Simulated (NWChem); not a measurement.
**Single-point calculation, with input and output: CHBrF3Si (charge +1)**

CHBrF3Si, charge +1, computed with revPBE/def2-SVP, RKS, dispersion D3(0) (NWChem 7.3.0).

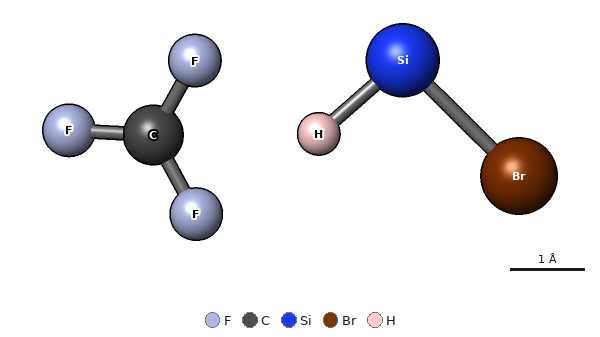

*The structure as given in the input (ball-and-stick view, seen at a tilt).*

Bond lengths as drawn: Br–Si 2.24 Å, C–F 1.23 Å and H–Si 1.53 Å.

**Input file**
```
start m1
memory total 2200 mb
charge 1
geometry units angstrom noautosym nocenter noautoz
   F     0.698580   -0.114600    1.005400
   C    -0.000020    0.000000    0.000000
   F    -0.609520   -0.973400   -0.439400
   F    -0.089020    1.088000   -0.566000
   Si    2.754430   -2.676870    0.164170
   Br    2.189240   -4.768200   -0.424050
   H     1.596720   -2.035940   -0.598130
end
basis "ao basis" spherical bse
   * library def2-SVP
end
dft
   xc revpbe cpbe96
   disp vdw 3
   grid fine
   convergence energy 1e-08
   maxiter 100
   mulliken
   print low
end
task dft energy
```

Machine: 1 thread of Intel Xeon @ 2.50GHz (Skylake/Cascade Lake), 16 GiB of memory available, shared host.

Launch command:
```bash
nwchem m1.nw > m1.out
```

**What the program printed**
```
Northwest Computational Chemistry Package (NWChem) 7.3.0
             --------------------------------------------------------

           Job information
           ---------------

    nwchem branch   = 7.3.0
    use scalapack   = T
    input           = m1.nw
    prefix          = m1.
    data base       = ./m1.db
    status          = startup
    nproc           =        1

           Memory information
           ------------------

    heap     =     72089594 doubles =      550.0 Mbytes
    stack    =     72089599 doubles =      550.0 Mbytes
    global   =    144179200 doubles =     1100.0 Mbytes (distinct from heap & stack)
    total    =    288358393 doubles =     2200.0 Mbytes
    verify   = yes
    hardfail = no

           Directory information
           ---------------------

  0 permanent = .
  0 scratch   = .

                                NWChem Input Module
                                -------------------

 Scaling coordinates for geometry "geometry" by  1.889725989
 (inverse scale =  0.529177249)

                             Geometry "geometry" -> ""
                             -------------------------

 Output coordinates in angstroms (scale by  1.889725989 to convert to a.u.)

  No.       Tag          Charge          X              Y              Z
 ---- ---------------- ---------- -------------- -------------- --------------
    1 F                    9.0000     0.69858000    -0.11460000     1.00540000
    2 C                    6.0000    -0.00002000     0.00000000     0.00000000
    3 F                    9.0000    -0.60952000    -0.97340000    -0.43940000
    4 F                    9.0000    -0.08902000     1.08800000    -0.56600000
    5 Si                  14.0000     2.75443000    -2.67687000     0.16417000
    6 Br                  35.0000     2.18924000    -4.76820000    -0.42405000
    7 H                    1.0000     1.59672000    -2.03594000    -0.59813000

      Atomic Mass
      -----------

      F                 18.998400
      C                 12.000000
      Si                27.976930
      Br                79.916500
      H                  1.007825

 Effective nuclear repulsion energy (a.u.)     441.7101769035

            Nuclear Dipole moment (a.u.)
            ----------------------------
        X                 Y               Z
 ---------------- ---------------- ----------------
   220.6866984942  -390.0377810840   -24.8338340789

            XYZ format geometry
            -------------------
     7
 geometry
 F                     0.69858000    -0.11460000     1.00540000
 C                    -0.00002000     0.00000000     0.00000000
 F                    -0.60952000    -0.97340000    -0.43940000
 F                    -0.08902000     1.08800000    -0.56600000
 Si                    2.75443000    -2.67687000     0.16417000
 Br                    2.18924000    -4.76820000    -0.42405000
 H                     1.59672000    -2.03594000    -0.59813000

 ==============================================================================
                                internuclear distances
 ------------------------------------------------------------------------------
       center one      |      center two      | atomic units |  angstroms
 ------------------------------------------------------------------------------
    2 C                |   1 F                |     2.32367  |     1.22964
    3 F                |   2 C                |     2.32373  |     1.22966
    4 F                |   2 C                |     2.32369  |     1.22964
    6 Br               |   5 Si               |     4.24205  |     2.24479
    7 H                |   5 Si               |     2.88589  |     1.52715
 ------------------------------------------------------------------------------
                         number of included internuclear distances:          5
 ==============================================================================

 ==============================================================================
                                 internuclear angles
 ------------------------------------------------------------------------------
        center 1       |       center 2       |       center 3       |  degrees
 ------------------------------------------------------------------------------
    1 F                |   2 C                |   3 F                |   120.00
    1 F                |   2 C                |   4 F                |   120.00
    3 F                |   2 C                |   4 F                |   120.00
    6 Br               |   5 Si               |   7 H                |    93.98
 ------------------------------------------------------------------------------
                            number of included internuclear angles:          4
 ==============================================================================

 Summary of "ao basis" -> "" (spherical)
 ------------------------------------------------------------------------------
       Tag                 Description            Shells   Functions and Types
 ---------------- ------------------------------  ------  ---------------------
 *                          def2-SVP                  on all atoms

  pbe96 is a nonlocal functional; adding pw91lda local functional.

                                 NWChem DFT Module
                                 -----------------

                      Basis "ao basis" -> "ao basis" (spherical)
                      -----
  [basis functions not shown]

 Summary of "ao basis" -> "ao basis" (spherical)
 ------------------------------------------------------------------------------
       Tag                 Description            Shells   Functions and Types
 ---------------- ------------------------------  ------  ---------------------
 F                          def2-SVP                 6       14   3s2p1d
 C                          def2-SVP                 6       14   3s2p1d
 Si                         def2-SVP                 8       18   4s3p1d
 Br                         def2-SVP                12       32   5s4p3d
 H                          def2-SVP                 3        5   2s1p

  Caching 1-el integrals
   Time after variat. SCF:      0.7

     ---------------------------------------------
      Total Density - Mulliken Population Analysis
     ---------------------------------------------

    Atom       Charge   Shell Charges
 -----------   ------   -------------------------------------------------------
    1 F    9     9.21   1.99  1.16  0.71  3.48  1.86  0.01
    2 C    6     4.38   1.99  0.74  0.07  1.16  0.23  0.18
    3 F    9     9.21   1.99  1.16  0.71  3.48  1.86  0.01
    4 F    9     9.19   1.99  1.16  0.71  3.47  1.85  0.01
    5 Si  14    13.27   2.00  2.00  1.41  0.49  5.95  0.70  0.64  0.09
    6 Br  35    35.58   2.00  2.00  2.00  1.55  0.39  6.00  6.01  2.92  2.67  8.44  1.53  0.06
    7 H    1     1.16   0.73  0.41  0.01
   Time prior to 1st pass:      0.7

           Memory utilization after 1st SCF pass:
           Heap Space remaining (MW):       35.92            35924066
          Stack Space remaining (MW):       72.09            72088820

   convergence    iter        energy       DeltaE   RMS-Dens  Diis-err    time
 ---------------- ----- ----------------- --------- --------- ---------  ------
 d= 0,ls=0.0,diis     1  -3199.9847814026 -3.64D+03  6.58D-02  6.24D+00     3.1
 d= 0,ls=0.5,diis     2  -3193.5750698226  6.41D+00  5.16D-02  3.34D+01     5.2
 d= 0,ls=0.5,diis     3  -3200.1647504450 -6.59D+00  1.04D-02  1.76D+00     7.3
 d= 0,ls=0.5,diis     4  -3200.3916730989 -2.27D-01  4.01D-03  9.75D-02     9.5
 d= 0,ls=0.5,diis     5  -3200.4190350691 -2.74D-02  2.55D-03  3.94D-02    11.7
  Resetting Diis
 d= 0,ls=0.5,diis     6  -3200.4311347442 -1.21D-02  1.84D-03  1.75D-02    14.0
 d= 0,ls=0.5,diis     7  -3200.4377611037 -6.63D-03  1.46D-03  7.75D-03    16.3
 d= 0,ls=0.5,diis     8  -3200.4414040586 -3.64D-03  1.03D-03  4.29D-03    18.8
 d= 0,ls=0.5,diis     9  -3200.4434145266 -2.01D-03  8.03D-04  1.79D-03    21.1
 d= 0,ls=0.5,diis    10  -3200.4445064537 -1.09D-03  5.84D-04  1.31D-03    23.4
 d= 0,ls=0.5,diis    11  -3200.4452251451 -7.19D-04  4.57D-04  9.15D-04    25.6
 d= 0,ls=0.5,diis    12  -3200.4457196926 -4.95D-04  3.52D-04  6.24D-04    28.0
 d= 0,ls=0.5,diis    13  -3200.4460193767 -3.00D-04  2.71D-04  4.22D-04    30.3
 d= 0,ls=0.5,diis    14  -3200.4462324829 -2.13D-04  2.10D-04  2.97D-04    32.5
 d= 0,ls=0.5,diis    15  -3200.4463174997 -8.50D-05  1.55D-04  4.78D-04    34.8
 d= 0,ls=0.5,diis    16  -3200.4463893933 -7.19D-05  1.25D-04  5.07D-04    37.1
 d= 0,ls=0.5,diis    17  -3200.4464570416 -6.76D-05  1.34D-04  4.54D-04    39.4
 d= 0,ls=0.5,diis    18  -3200.4465489278 -9.19D-05  1.15D-04  2.38D-04    41.7
 d= 0,ls=0.5,diis    19  -3200.4466082070 -5.93D-05  8.90D-05  1.70D-04    44.0
 d= 0,ls=0.5,diis    20  -3200.4466409909 -3.28D-05  7.25D-05  1.76D-04    46.3
 d= 0,ls=0.5,diis    21  -3200.4466603407 -1.93D-05  5.76D-05  1.95D-04    48.6
 d= 0,ls=0.5,diis    22  -3200.4466682865 -7.95D-06  4.62D-05  2.35D-04    50.9
 d= 0,ls=0.5,diis    23  -3200.4466742168 -5.93D-06  3.80D-05  2.56D-04    53.2
 d= 0,ls=0.5,diis    24  -3200.4466835705 -9.35D-06  3.40D-05  2.47D-04    55.5
 d= 0,ls=0.5,diis    25  -3200.4466927240 -9.15D-06  3.09D-05  2.29D-04    57.8
 d= 0,ls=0.5,diis    26  -3200.4467018822 -9.16D-06  3.32D-05  2.09D-04    60.1
 d= 0,ls=0.5,diis    27  -3200.4467153407 -1.35D-05  2.69D-05  1.67D-04    63.3
 d= 0,ls=0.5,diis    28  -3200.4467229431 -7.60D-06  2.91D-05  1.55D-04    65.6
 d= 0,ls=0.5,diis    29  -3200.4467330917 -1.01D-05  3.63D-05  1.30D-04    67.9
 d= 0,ls=0.5,diis    30  -3200.4467463405 -1.32D-05  2.75D-05  9.11D-05    70.2
 d= 0,ls=0.5,diis    31  -3200.4467533711 -7.03D-06  3.17D-05  8.04D-05    72.6
 d= 0,ls=0.5,diis    32  -3200.4467625073 -9.14D-06  2.32D-05  5.66D-05    75.0
 d= 0,ls=0.5,diis    33  -3200.4467670056 -4.50D-06  1.96D-05  5.21D-05    77.4
 d= 0,ls=0.5,diis    34  -3200.4467699837 -2.98D-06  1.62D-05  5.09D-05    79.7
 d= 0,ls=0.5,diis    35  -3200.4467726407 -2.66D-06  1.28D-05  4.81D-05    81.9
 d= 0,ls=0.5,diis    36  -3200.4467728725 -2.32D-07  9.45D-06  5.42D-05    84.2
 d= 0,ls=0.5,diis    37  -3200.4467733877 -5.15D-07  7.64D-06  5.56D-05    86.4
 d= 0,ls=0.5,diis    38  -3200.4467741653 -7.78D-07  6.87D-06  5.46D-05    88.7
 d= 0,ls=0.5,diis    39  -3200.4467750941 -9.29D-07  6.59D-06  5.26D-05    91.0
 d= 0,ls=0.5,diis    40  -3200.4467762190 -1.12D-06  9.89D-06  4.94D-05    93.3
 d= 0,ls=0.5,diis    41  -3200.4467781718 -1.95D-06  1.39D-05  4.27D-05    95.5
 d= 0,ls=0.5,diis    42  -3200.4467810684 -2.90D-06  8.98D-06  3.24D-05    97.8
 d= 0,ls=0.5,diis    43  -3200.4467822011 -1.13D-06  2.09D-05  3.15D-05   100.2
 d= 0,ls=0.5,diis    44  -3200.4467859615 -3.76D-06  1.34D-05  1.85D-05   102.5
 d= 0,ls=0.5,diis    45  -3200.4467875428 -1.58D-06  9.01D-06  1.61D-05   104.7
 d= 0,ls=0.5,diis    46  -3200.4467881214 -5.79D-07  9.51D-06  1.69D-05   107.0
 d= 0,ls=0.5,diis    47  -3200.4467893148 -1.19D-06  6.41D-06  1.36D-05   109.3
 d= 0,ls=0.5,diis    48  -3200.4467895431 -2.28D-07  4.88D-06  1.47D-05   111.5
 d= 0,ls=0.5,diis    49  -3200.4467898062 -2.63D-07  3.73D-06  1.49D-05   113.8
 d= 0,ls=0.5,diis    50  -3200.4467898849 -7.87D-08  3.33D-06  1.55D-05   116.1
 d= 0,ls=0.5,diis    51  -3200.4467897577  1.27D-07  2.09D-06  1.67D-05   118.3
 d= 0,ls=0.5,diis    52  -3200.4467897271  3.05D-08  1.76D-06  1.71D-05   120.6
 d= 0,ls=0.5,diis    53  -3200.4467898840 -1.57D-07  5.64D-06  1.65D-05   122.9
 d= 0,ls=0.5,diis    54  -3200.4467903564 -4.72D-07  9.98D-06  1.42D-05   125.1
 d= 0,ls=0.5,diis    55  -3200.4467914506 -1.09D-06  6.23D-06  1.03D-05   127.4
 d= 0,ls=0.5,diis    56  -3200.4467919940 -5.43D-07  1.47D-05  9.34D-06   129.7
 d= 0,ls=0.5,diis    57  -3200.4467933772 -1.38D-06  1.15D-05  3.89D-06   132.0
 d= 0,ls=0.5,diis    58  -3200.4467941458 -7.69D-07  7.48D-06  2.47D-06   134.3
 d= 0,ls=0.5,diis    59  -3200.4467944024 -2.57D-07  9.01D-06  2.63D-06   136.5
 d= 0,ls=0.5,diis    60  -3200.4467948956 -4.93D-07  7.43D-06  1.42D-06   138.8
 d= 0,ls=0.5,diis    61  -3200.4467951866 -2.91D-07  4.75D-06  9.77D-07   141.1
 d= 0,ls=0.5,diis    62  -3200.4467952273 -4.07D-08  3.27D-06  1.36D-06   143.4
 d= 0,ls=0.5,diis    63  -3200.4467952302 -2.84D-09  2.21D-06  1.66D-06   145.7

         Total DFT energy =    -3200.446795229465
      One electron energy =    -5314.120423949436
           Coulomb energy =     1820.589118230871
    Exchange-Corr. energy =     -148.619948900316
 Nuclear repulsion energy =      441.710176903499

    Dispersion correction =       -0.005717514083

 Numeric. integr. density =       82.000009498114

     Total iterative time =    147.2s

     ---------------------------------------------
      Total Density - Mulliken Population Analysis
     ---------------------------------------------

    Atom       Charge   Shell Charges
 -----------   ------   -------------------------------------------------------
    1 F    9     8.91   1.99  1.16  0.72  3.34  1.68  0.01
    2 C    6     5.51   1.99  0.90  0.02  1.99  0.38  0.24
    3 F    9     8.90   1.99  1.16  0.72  3.34  1.68  0.01
    4 F    9     8.90   1.99  1.17  0.71  3.34  1.67  0.01
    5 Si  14    13.59   2.00  1.99  1.38  0.45  5.92  0.95  0.78  0.12
    6 Br  35    35.06   2.00  2.00  1.99  1.49  0.49  6.00  5.97  2.36  2.73  8.19  1.75  0.10
    7 H    1     1.13   0.75  0.37  0.01

     -------------------------------------------
      Total Density - Lowdin Population Analysis
     -------------------------------------------

    Atom       Charge   Shell Charges
 -----------   ------   -------------------------------------------------------
    1 F    9     8.80   1.98  1.01  0.69  3.19  1.91  0.02
    2 C    6     5.83   1.96  0.57  0.24  1.75  0.84  0.47
    3 F    9     8.80   1.98  1.01  0.69  3.19  1.91  0.02
    4 F    9     8.79   1.98  1.01  0.69  3.18  1.91  0.02
    5 Si  14    13.72   2.00  1.96  1.04  0.62  5.79  1.02  1.10  0.18
    6 Br  35    34.91   2.00  2.00  1.96  1.16  0.73  5.99  5.81  2.44  2.79  7.83  2.04  0.17
    7 H    1     1.14   0.67  0.44  0.03

 Task  times  cpu:      147.9s     wall:      147.9s
 Total times  cpu:      147.9s     wall:      147.9s
```

**Results in brief**

- outcome: converged
- total energy: −3200.446795 hartree
- dispersion energy: −0.005718 hartree
- wall time: 2.5 min
- peak memory: 0.13 GiB
